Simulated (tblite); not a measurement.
## Geometry relaxation, with input and output: CH$_{10}$BFNOSi$_{2}$ (charge −1) (part 1 of 3)

The run: geometry relaxation of CH$_{10}$BFNOSi$_{2}$, charge −1. Method and program: GFN2-xTB geometry optimisation, gas phase (tblite 0.8.0).

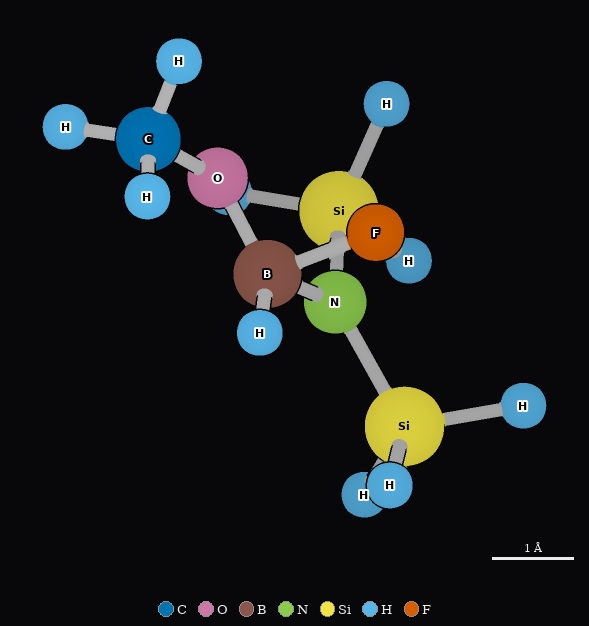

The structure as given in the input (ball-and-stick view, seen at a tilt).

### Input file
```
{"job": {"kind": "relax", "xc": "GFN2-xTB", "basis": "xTB"}, "charge": -1, "multiplicity": 1}
C      2.870800    -0.241600     0.242600
O      1.502300     0.179300     0.282600
B      0.507300    -0.555000    -0.232300
N     -0.828900    -0.003700    -0.123900
Si    -2.240200    -0.858400    -0.730600
Si    -1.007200     1.520500     0.746500
H      2.967100    -1.182000    -0.307400
H      3.257800    -0.352000     1.274300
H      3.460500     0.530700    -0.261700
H      0.705100    -1.597900    -0.798600
H     -2.989500     0.028300    -1.692300
H     -1.790100    -2.087800    -1.456100
H     -3.178500    -1.231800     0.381200
H     -0.516600     1.417900     2.156300
H     -0.281900     2.638100     0.053500
H     -2.467100     1.831200     0.778600
F      0.356900     0.211700    -1.500200
```

The first line tells a small driver script what to run in tblite; the rest is the geometry in Å.

Launch command:
```bash
OMP_NUM_THREADS=1 python <driver script> task.json out
```

### The program's output
```
step      E/eV     max force
  0    -650.65777   10.405
  1    -652.65191    3.863
  2    -653.24958    2.645
  3    -653.62640    0.992
  4    -653.67364    0.884
  5    -653.74478    0.513
  6    -653.76400    0.394
  7    -653.77891    0.330
  8    -653.79089    0.301
  9    -653.80185    0.289
 10    -653.81101    0.276
 11    -653.82033    0.225
 12    -653.82864    0.202
 13    -653.83722    0.236
 14    -653.84544    0.239
 15    -653.85151    0.174
 16    -653.85591    0.203
 17    -653.86072    0.206
 18    -653.86712    0.207
 19    -653.87470    0.225
 20    -653.88161    0.183
 21    -653.88667    0.182
 22    -653.89090    0.187
 23    -653.89542    0.176
 24    -653.90051    0.172
 25    -653.90610    0.172
 26    -653.91151    0.165
 27    -653.91577    0.176
 28    -653.91876    0.175
 29    -653.92109    0.146
 30    -653.92333    0.130
 31    -653.92586    0.138
 32    -653.92853    0.127
 33    -653.93115    0.138
 34    -653.93402    0.152
 35    -653.93790    0.171
 36    -653.94366    0.177
 37    -653.95102    0.209
 38    -653.95755    0.184
 39    -653.96275    0.212
 40    -653.96804    0.209
 41    -653.97351    0.190
 42    -653.97774    0.244
 43    -653.98331    0.175
 44    -653.98705    0.145
 45    -653.98897    0.107
 46    -653.99061    0.098
 47    -653.99261    0.123
 48    -653.99473    0.134
 49    -653.99693    0.105
 50    -653.99864    0.107
 51    -653.99964    0.067
 52    -654.00029    0.049
 53    -654.00084    0.051
 54    -654.00164    0.067
 55    -654.00246    0.072
 56    -654.00324    0.072
 57    -654.00404    0.085
 58    -654.00508    0.091
 59    -654.00636    0.097
 60    -654.00756    0.074
 61    -654.00847    0.061
 62    -654.00923    0.068
 63    -654.01009    0.102
 64    -654.01122    0.114
 65    -654.01249    0.095
 66    -654.01368    0.099
 67    -654.01483    0.106
 68    -654.01619    0.120
 69    -654.01777    0.133
 70    -654.01934    0.098
 71    -654.02070    0.092
 72    -654.02193    0.096
 73    -654.02309    0.091
 74    -654.02410    0.086
 75    -654.02466    0.121
 76    -654.02549    0.081
 77    -654.02625    0.062
 78    -654.02741    0.078
 79    -654.02852    0.079
 80    -654.02968    0.077
 81    -654.03077    0.070
 82    -654.03185    0.080
 83    -654.03288    0.087
 84    -654.03417    0.105
 85    -654.03569    0.110
 86    -654.03731    0.120
 87    -654.03872    0.078
 88    -654.03979    0.092
 89    -654.04053    0.076
 90    -654.04131    0.095
 91    -654.04212    0.066
 92    -654.04300    0.058
 93    -654.04337    0.054
 94    -654.04386    0.051
 95    -654.04425    0.050
 96    -654.04482    0.052
 97    -654.04545    0.057
 98    -654.04603    0.044
 99    -654.04638    0.035
100    -654.04655    0.038
101    -654.04671    0.039
102    -654.04692    0.040
103    -654.04717    0.052
104    -654.04745    0.048
105    -654.04775    0.045
106    -654.04801    0.036
107    -654.04821    0.032
108    -654.04837    0.031
109    -654.04854    0.036
110    -654.04876    0.041
111    -654.04896    0.041
112    -654.04910    0.029
113    -654.04917    0.015
114    -654.04923    0.016
115    -654.04930    0.019
116    -654.04938    0.020
117    -654.04947    0.021
118    -654.04954    0.020
119    -654.04959    0.018
120    -654.04964    0.015
121    -654.04969    0.016
122    -654.04975    0.016
123    -654.04980    0.015
124    -654.04984    0.016
125    -654.04987    0.015
126    -654.04991    0.013
127    -654.04995    0.015
128    -654.05000    0.016
129    -654.05006    0.015
130    -654.05010    0.016
131    -654.05014    0.016
132    -654.05018    0.016
133    -654.05025    0.020
134    -654.05033    0.020
135    -654.05041    0.020
136    -654.05048    0.017
137    -654.05055    0.020
138    -654.05064    0.024
139    -654.05075    0.025
140    -654.05085    0.023
141    -654.05094    0.020
142    -654.05101    0.021
143    -654.05110    0.022
144    -654.05124    0.028
145    -654.05147    0.050
146    -654.05172    0.062
147    -654.05230    0.058
148    -654.05304    0.076
149    -654.05354    0.046
150    -654.05381    0.040
151    -654.05413    0.032
152    -654.05436    0.035
153    -654.05464    0.036
154    -654.05500    0.046
155    -654.05540    0.060
156    -654.05578    0.061
157    -654.05604    0.062
158    -654.05644    0.054
159    -654.05672    0.040
160    -654.05694    0.033
161    -654.05707    0.031
162    -654.05722    0.026
163    -654.05734    0.026
164    -654.05742    0.020
165    -654.05746    0.014
166    -654.05751    0.017
167    -654.05754    0.016
168    -654.05758    0.014
169    -654.05762    0.014
170    -654.05765    0.013
171    -654.05770    0.014
172    -654.05777    0.021
173    -654.05784    0.022
174    -654.05792    0.019
175    -654.05797    0.019
176    -654.05801    0.014
177    -654.05804    0.012
178    -654.05806    0.009
```

### Trajectory as extended XYZ (Å, eV, eV/Å), 28 of the 179 frames kept, from step=0 to step=178
```
17
Properties=species:S:1:pos:R:3:forces:R:3 step=0 energy=-650.65777
C     2.8708   -0.2416    0.2426   -1.2710   0.4860   0.2630
O     1.5023    0.1793    0.2826    3.8630   0.5330   3.2460
B     0.5073   -0.5550   -0.2323   -0.5970   0.1420  -4.3470
N    -0.8289   -0.0037   -0.1239   -7.8060  -0.2990   6.8730
Si   -2.2402   -0.8584   -0.7306    1.1600   0.6980   0.5280
Si   -1.0072    1.5205    0.7465    0.3430  -1.3760  -0.6130
H     2.9671   -1.1820   -0.3074    0.0220  -0.0210   0.0840
H     3.2578   -0.3520    1.2743   -0.0780  -0.0960  -0.2060
H     3.4605    0.5307   -0.2617   -0.0280  -0.0050  -0.0330
H     0.7051   -1.5979   -0.7986    0.0310  -1.0840   1.2420
H    -2.9895    0.0283   -1.6923    0.1470  -0.3370   0.2810
H    -1.7901   -2.0878   -1.4561   -0.2880   0.3310   0.2760
H    -3.1785   -1.2318    0.3812   -0.0460  -0.1090  -0.2830
H    -0.5166    1.4179    2.1563   -0.0510   0.1500  -0.1980
H    -0.2819    2.6381    0.0535   -0.2500  -0.2550   0.2800
H    -2.4671    1.8312    0.7786    0.2080   0.0940   0.0180
F     0.3569    0.2117   -1.5002    4.6420   1.1490  -7.4120
17
Properties=species:S:1:pos:R:3:forces:R:3 step=7 energy=-653.77891
C     2.8240   -0.2242    0.2664    0.0590  -0.0230   0.0000
O     1.4993    0.1478    0.4050    0.1200   0.1640   0.1020
B     0.4949   -0.4109   -0.5093    0.0870   0.0650  -0.0390
N    -0.8929   -0.1036    0.0775   -0.1900   0.2060  -0.1750
Si   -2.2245   -0.8417   -0.6933   -0.0720  -0.0330  -0.0970
Si   -0.9930    1.4676    0.7621    0.1110   0.0750   0.0460
H     2.9436   -1.1673   -0.2875   -0.1300  -0.0390  -0.0030
H     3.2824   -0.3673    1.2605   -0.1010   0.0550   0.0100
H     3.4373    0.5286   -0.2651   -0.1960   0.0690  -0.0070
H     0.6637   -1.5989   -0.6689    0.0120  -0.2210  -0.1050
H    -2.9821   -0.0124   -1.6770    0.0640  -0.0840   0.1070
H    -1.8248   -2.0492   -1.4272   -0.0360  -0.0160   0.0420
H    -3.2004   -1.2482    0.3455   -0.0260   0.0150   0.0060
H    -0.5152    1.4412    2.1516    0.0240   0.0030   0.0830
H    -0.3180    2.5937    0.0758   -0.0690  -0.1630   0.0330
H    -2.4353    1.8605    0.7906    0.1190  -0.0290   0.0510
F     0.5689    0.2319   -1.7943    0.2240  -0.0460  -0.0540
17
Properties=species:S:1:pos:R:3:forces:R:3 step=13 energy=-653.83722
C     2.8015   -0.2132    0.2730   -0.1040   0.0470   0.0040
O     1.4772    0.1667    0.4224   -0.0510  -0.1270   0.0280
B     0.5117   -0.3953   -0.5411    0.0390  -0.1990   0.0310
N    -0.8933   -0.0472   -0.0207   -0.0130  -0.0270  -0.0140
Si   -2.2346   -0.8544   -0.6898    0.0490   0.0500  -0.1440
Si   -0.9656    1.4567    0.7976    0.1380   0.0520  -0.1840
H     2.8843   -1.1672   -0.2773    0.0230   0.1560   0.0800
H     3.2632   -0.3482    1.2686   -0.0510   0.0800  -0.1200
H     3.3749    0.5541   -0.2796    0.0010  -0.1150   0.0380
H     0.6595   -1.6172   -0.6793   -0.0080   0.1870   0.0280
H    -2.9861   -0.0314   -1.6642   -0.0880  -0.0070  -0.0440
H    -1.8424   -2.0713   -1.4103   -0.0160  -0.0310   0.0520
H    -3.2167   -1.2455    0.3456    0.0060   0.0000   0.0930
H    -0.4975    1.4409    2.1938    0.0390  -0.0820  -0.0070
H    -0.3186    2.5590    0.0715    0.0880   0.0310   0.0650
H    -2.3921    1.8575    0.8289   -0.1100  -0.0110   0.1140
F     0.7026    0.2036   -1.8265    0.0590  -0.0040  -0.0190
17
Properties=species:S:1:pos:R:3:forces:R:3 step=20 energy=-653.88161
C     2.7498   -0.1857    0.2906    0.0510   0.0250   0.0330
O     1.4187    0.1398    0.4683   -0.0230  -0.0660  -0.1690
B     0.5202   -0.4073   -0.5603   -0.1370  -0.0300  -0.1130
N    -0.8982   -0.0080   -0.1315    0.0220   0.0450  -0.0230
Si   -2.2540   -0.8425   -0.7265    0.0440  -0.0500   0.0960
Si   -0.9186    1.4524    0.7668   -0.0330  -0.0060   0.0560
H     2.8555   -1.1380   -0.2487    0.0120  -0.0500   0.0920
H     3.2302   -0.2739    1.2712    0.0980  -0.0180   0.1250
H     3.3034    0.5657   -0.2926   -0.0630   0.1480  -0.0470
H     0.6499   -1.6214   -0.6837   -0.0190   0.0250   0.0270
H    -3.0534   -0.0600   -1.6926   -0.0580  -0.0040  -0.0730
H    -1.8707   -2.1050   -1.3671   -0.0110  -0.0040  -0.0650
H    -3.1835   -1.2222    0.3673   -0.0190   0.0510   0.0250
H    -0.4557    1.3737    2.1623    0.1200  -0.0950   0.0140
H    -0.2424    2.5755    0.1039   -0.0130   0.0150   0.0050
H    -2.3549    1.8324    0.9261    0.0570   0.0170  -0.0930
F     0.8318    0.1719   -1.8411   -0.0280  -0.0040   0.1070
17
Properties=species:S:1:pos:R:3:forces:R:3 step=26 energy=-653.91151
C     2.7247   -0.1549    0.3169   -0.0740  -0.0050  -0.0020
O     1.3745    0.1004    0.4727   -0.0560   0.0550   0.1320
B     0.5048   -0.4230   -0.6013    0.0090   0.0860   0.1130
N    -0.9084    0.0356   -0.2269    0.0360  -0.0650   0.0060
Si   -2.2713   -0.8359   -0.7411   -0.0590  -0.0330   0.0620
Si   -0.8690    1.4387    0.7592   -0.0240  -0.0710   0.0900
H     2.8667   -1.1267   -0.1756    0.1100  -0.0090  -0.0630
H     3.2250   -0.1993    1.2968   -0.0900   0.1380   0.0060
H     3.2080    0.6194   -0.2995    0.0830  -0.0460   0.0050
H     0.6123   -1.6349   -0.6822   -0.0310  -0.0770  -0.1340
H    -3.1160   -0.1134   -1.7267    0.0170   0.0020   0.0120
H    -1.9046   -2.1177   -1.3608   -0.0150   0.0240  -0.0190
H    -3.1646   -1.1741    0.3998   -0.0040   0.0360  -0.0450
H    -0.3578    1.2619    2.1284    0.0150  -0.0330   0.0090
H    -0.1952    2.5889    0.1455    0.0180   0.0260  -0.0370
H    -2.3006    1.8267    0.9525    0.0880   0.0240  -0.0520
F     0.8994    0.1559   -1.8453   -0.0230  -0.0510  -0.0840
17
Properties=species:S:1:pos:R:3:forces:R:3 step=33 energy=-653.93115
C     2.7041   -0.1271    0.3365   -0.0110   0.0360  -0.0220
O     1.3429    0.0731    0.4787    0.0160   0.0070  -0.0580
B     0.4944   -0.4390   -0.6201    0.0400  -0.0350   0.0010
N    -0.9104    0.0338   -0.2550   -0.0210  -0.0530   0.0160
Si   -2.2861   -0.8343   -0.7378   -0.0720   0.0330  -0.0460
Si   -0.8242    1.4095    0.7693    0.0350  -0.0210  -0.0040
H     2.9043   -1.1027   -0.1354    0.0310   0.0090   0.1340
H     3.1818   -0.0920    1.3283   -0.0230  -0.0130  -0.0790
H     3.1740    0.6359   -0.3062   -0.0310   0.0460   0.0270
H     0.5808   -1.6498   -0.7336    0.0220  -0.1020   0.0140
H    -3.1425   -0.1371   -1.7370    0.0450   0.0340   0.0440
H    -1.9351   -2.1169   -1.3653   -0.0140  -0.0050   0.0340
H    -3.1767   -1.1334    0.4121   -0.0050  -0.0050  -0.0200
H    -0.2974    1.1807    2.1239   -0.0580   0.0170   0.0070
H    -0.1673    2.5780    0.1647    0.0880  -0.0290  -0.0140
H    -2.2383    1.8420    0.9462   -0.0190  -0.0030   0.0440
F     0.9236    0.1269   -1.8568   -0.0230   0.0840  -0.0770
17
Properties=species:S:1:pos:R:3:forces:R:3 step=40 energy=-653.96804
C     2.6610   -0.0312    0.3677    0.0630   0.0340   0.0520
O     1.2826    0.0113    0.4157    0.0280  -0.0660   0.0420
B     0.4791   -0.5223   -0.7065    0.0160   0.0680  -0.0270
N    -0.9050   -0.0418   -0.2811   -0.0850   0.0930  -0.0280
Si   -2.3379   -0.8183   -0.7377   -0.0310   0.0610  -0.1000
Si   -0.7079    1.3167    0.7684    0.0980  -0.0260  -0.0120
H     3.0198   -1.0276    0.0627   -0.0320   0.0590  -0.0430
H     3.0459    0.1782    1.3737    0.0610   0.0430   0.0470
H     3.0860    0.7146   -0.3263   -0.0630  -0.0850  -0.0150
H     0.5617   -1.7375   -0.8625    0.0730   0.1790   0.0790
H    -3.1717   -0.0932   -1.7401    0.0670  -0.0010   0.0440
H    -2.0318   -2.1252   -1.3329   -0.0530  -0.0570  -0.0210
H    -3.2393   -1.0545    0.4117   -0.0350  -0.0050   0.0490
H    -0.2562    1.0353    2.1431   -0.0050   0.0060  -0.0230
H     0.0032    2.4742    0.1904    0.0420  -0.1520   0.0280
H    -2.0823    1.8652    0.9816   -0.0320  -0.0730  -0.0530
F     0.9208    0.1036   -1.9157   -0.1110  -0.0780  -0.0170
```

The GFN2-xTB geometry optimisation behind this (17 atoms in its input) took 1.5 s of wall time on one thread of AMD EPYC 9R45. The host was shared, so the time is rough.
